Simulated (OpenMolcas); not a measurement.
**One shape, several levels: SiH3I (SMILES [SiH3]I)**

Wanted: a comparison of 5 runs (HF/3-21G, M06-2X/def2-TZVP, PBE0/def2-TZVP, SVWN5/def2-TZVP, CCSD(T)/def2-TZVP) of SiH3I. 

The results are computed with OpenMolcas 26.06.

### Step 1. The system as given

The species is SiH3I (5 atoms), meant as a singlet with charge 0. As SMILES, `[SiH3]I`. The coordinates come from a PBE0-D4/def2-TZVP relaxation.

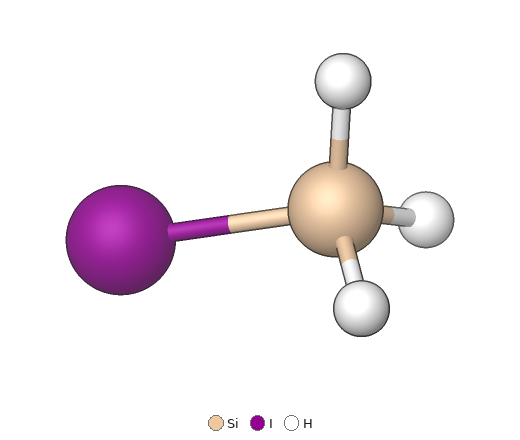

The structure, seen from a chosen angle (silicon light orange, iodine purple, hydrogen white).

### Step 2. Energy and gradient at HF/3-21G (run 1)

File mol.input:

```
* H3ISi Hartree-Fock
>>> EXPORT MOLCAS_PRINT=2

&gateway
  baslib=$CurrDir
  coord
  5
  angstrom
  Si      -0.165600       0.069300      -0.077300
  I        1.907700      -0.923300       0.737800
  H       -1.144400       0.089000       1.033900
  H       -0.671300      -0.755700      -1.198400
  H        0.123500       1.447000      -0.537300
  basis=3-21G
  group=NoSym

&seward

&scf
  thresholds=1e-10 1e-07 1e-07 1e-05
  prorbitals=1 1

&alaska
```

The basis set 3-21G is read from a file made from the Basis Set Exchange's data (not shown).

Run with:

```sh
$ export MOLCAS_MEM=1860
$ pymolcas mol.input > mol.log
```

The program printed:

```text
--- Start Module: gateway ---
[...]
--- Stop Module: gateway /rc=_RC_ALL_IS_WELL_ ---
[...]
      Basis functions           50
[...]
--- Start Module: scf ---
[...]
       Convergence after  10 Iterations
[...]
::    Total SCF energy                              -7176.4476453587
[...]
      Total spin, S                                     0.0000000000
[...]
      Total electronic charge=   70.000000
      Total            charge=   -0.000000
[...]
      Dipole Moment (debye):
      Origin of the operator (angstrom)=    1.4930   -0.7248    0.5748
                   X= -1.7777E+00               Y=  8.5097E-01               Z= -6.9894E-01           Total=  2.0911E+00
      Quadrupole Moment (debye*angstrom):
[...]
--- Stop Module: scf /rc=_RC_ALL_IS_WELL_ ---
--- Start Module: alaska ---
[...]
 *              Molecular gradients               *
 **************************************************
  Irreducible representation: a
 ------------------------------------------------------------------------------------------
                              X                       Y                       Z
 ------------------------------------------------------------------------------------------
  SI1               2.90682181882360E-02   -1.39233334562423E-02    1.14274655525648E-02
  I2               -2.94597178269740E-02    1.41063508841963E-02   -1.15808913183670E-02
  H3               -3.70048077810381E-04   -2.09100335448631E-04    1.14661436302121E-03
  H4                3.49345827568293E-05   -9.40808476214361E-04   -7.83692469667585E-04
  H5                7.26613133892107E-04    9.66891383710866E-04   -2.09496127557163E-04
 ------------------------------------------------------------------------------------------
--- Stop Module: alaska /rc=_RC_ALL_IS_WELL_ ---
[...]
```

Wall time 2.2 s (1 thread of Arm Neoverse V2, shared host); peak memory 0.38 GiB.

### Step 3. Energy and forces at M06-2X/def2-TZVP (core potential) (run 2)

File coord.xyz:

```xyz
5

Si    -0.165600     0.069300    -0.077300
I      1.907700    -0.923300     0.737800
H     -1.144400     0.089000     1.033900
H     -0.671300    -0.755700    -1.198400
H      0.123500     1.447000    -0.537300
```

File job.inp:

```
&GATEWAY
BasLib
$CurrDir
Coord
coord.xyz
Basis
def2-TZVP
Group
NoSym
&SEWARD
GridInput
Grid=UltraFine
End of Grid
&SCF
KSDFT
M062X
Thresholds
1e-10 1e-07 1e-07 1e-05
PrOrbitals
1 2
&ALASKA
```

The basis set def2-TZVP is read from a file made from the Basis Set Exchange's data (not shown).

Run with:

```sh
$ export MOLCAS_MEM=1860
$ pymolcas job.inp > job.log
```

The program printed:

```text
--- Start Module: gateway ---
[...]
--- Stop Module: gateway /rc=_RC_ALL_IS_WELL_ ---
[...]
      Basis functions          105
[...]
--- Start Module: scf ---
[...]
       Convergence after  14 Iterations
[...]
::    Total KS-DFT energy                            -588.9366066674
[...]
      Total spin, S                                     0.0000000000
[...]
      Total electronic charge=   42.000000
      Total            charge=   -0.000000
[...]
      Dipole Moment (debye):
      Origin of the operator (angstrom)=    1.4930   -0.7248    0.5748
                   X= -1.1505E+00               Y=  5.5067E-01               Z= -4.5234E-01           Total=  1.3533E+00
      Quadrupole Moment (debye*angstrom):
[...]
--- Stop Module: scf /rc=_RC_ALL_IS_WELL_ ---
[...]
--- Start Module: alaska ---
[...]
 *              Molecular gradients               *
 **************************************************
  Irreducible representation: a
 ------------------------------------------------------------------------------------------
                              X                       Y                       Z
 ------------------------------------------------------------------------------------------
  SI1               3.74251841711626E-03   -1.77911020510368E-03    1.45780484767499E-03
  I2                3.05251489933767E-04   -1.47868071412205E-04    1.22101149764298E-04
  H3               -2.65603212402876E-03    2.54099453860984E-04    2.39428139063014E-03
  H4               -1.62196824508487E-03   -1.70776452837718E-03   -2.74482808576204E-03
  H5                2.30230462031800E-04    3.38064335099020E-03   -1.22935930224566E-03
 ------------------------------------------------------------------------------------------
--- Stop Module: alaska /rc=_RC_ALL_IS_WELL_ ---
[...]
```

Wall time 35 s (1 thread of Arm Neoverse V2, shared host); peak memory 0.6 GiB.

Runs 3 to 4 aren't shown in full; the table further down has their settings and results.

### Step 4. A single-point energy at CCSD(T)/def2-TZVP (Cholesky decomposition, core potential) (run 5)

File calc.input:

```
* H3ISi CCSD(T)
&GATEWAY
BasLib
$CurrDir
Coord
5
bohr
Si    -0.31293865     0.13095802    -0.14607583
I      3.60503053    -1.74478413     1.39423993
H     -2.16260258     0.16818563     1.95378784
H     -1.26857315    -1.42806603    -2.26464779
H      0.23338118     2.73443370    -1.01534985
Basis
def2-TZVP
Group
NoSym
&SEWARD
High
&SCF
Thresholds
1e-10 1e-07 1e-07 1e-05
PrOrbitals
1
&CHCC
Frozen
9
Threshold
1e-08
MaxIterations
80
&CHT3
Frozen
9
```

The basis set def2-TZVP is read from a file made from the Basis Set Exchange's data (not shown).

Run with:

```sh
$ export MOLCAS_MEM=1860
$ pymolcas calc.input > calc.log
```

The program printed:

```text
--- Start Module: gateway ---
[...]
--- Stop Module: gateway /rc=_RC_ALL_IS_WELL_ ---
[...]
      Basis functions          105
[...]
       Convergence after  13 Iterations
[...]
::    Total SCF energy                               -587.3852748093
[...]
      Total spin, S                                     0.0000000000
[...]
      Total electronic charge=   42.000000
      Total            charge=   -0.000000
[...]
      Dipole Moment (debye):
      Origin of the operator (angstrom)=    1.4930   -0.7248    0.5748
                   X= -1.2071E+00               Y=  5.7783E-01               Z= -4.7462E-01           Total=  1.4200E+00
      Quadrupole Moment (debye*angstrom):
[...]
--- Start Module: chcc ---
[...]
--- Stop Module: chcc /rc=_RC_ALL_IS_WELL_ ---
[...]
--- Start Module: cht3 ---
[...]
--- Stop Module: cht3 /rc=_RC_ALL_IS_WELL_ ---
[...]
```

It took 3.9 min on 1 thread of Arm Neoverse V2, shared host; peak memory 0.19 GiB.

### Step 5. Overview of the runs

```csv
run,level,integration grid,integral approximation,energy (Eh),dipole moment (D) of the reference,HOMO energy (eV),LUMO energy (eV),wall time
1,HF/3-21G,–,none,-7176.447645,2.09,-10.11,2.42,2.2 s
2,M06-2X/def2-TZVP (core potential),UltraFine,none,-588.936607,1.35,-8.85,0.01,35 s
3,PBE0/def2-TZVP (core potential),UltraFine,none,-588.928593,1.14,-7.73,-0.79,26 s
4,SVWN5/def2-TZVP (core potential),UltraFine,none,-587.441971,1.12,-6.73,-1.86,21 s
5,"CCSD(T)/def2-TZVP (Cholesky decomposition, core potential)",–,CD high,-588.011593,1.42,-10.23,2.34,3.9 min
```

### Step 6. What came out

| quantity | value |
| --- | --- |
| run 5: total energy | -588.01159 Eh |
| run 5: dipole moment (mean-field density) | 1.42 D |
| run 5: HOMO energy (Hartree–Fock orbitals) | -10.23 eV |
| run 5: LUMO energy (Hartree–Fock orbitals) | 2.34 eV |
| run 5: HOMO–LUMO gap (Hartree–Fock orbitals) | 12.58 eV |
| run 5: correlation energy (9 core orbitals frozen) | -626.3 mEh |
| run 5: (T) correction | -14.16 mEh |

Over runs 1, 2, 3, 4 the dipole moment (its size) runs from 1.12 D (SVWN5/def2-TZVP) to 2.09 D (HF/3-21G). The two ends differ in method and basis and core potential. Over runs 1, 2, 3, 4 the HOMO–LUMO gap runs from 4.87 eV (SVWN5/def2-TZVP) to 12.53 eV (HF/3-21G). Totals of different functionals can't be ranked against each other. Some runs of one species differ in core potentials or relativity; totals across that change don't compare. In run 1 relativity is left out where basis or elements ask for it. All runs together took 5.3 min, the longest 3.9 min.
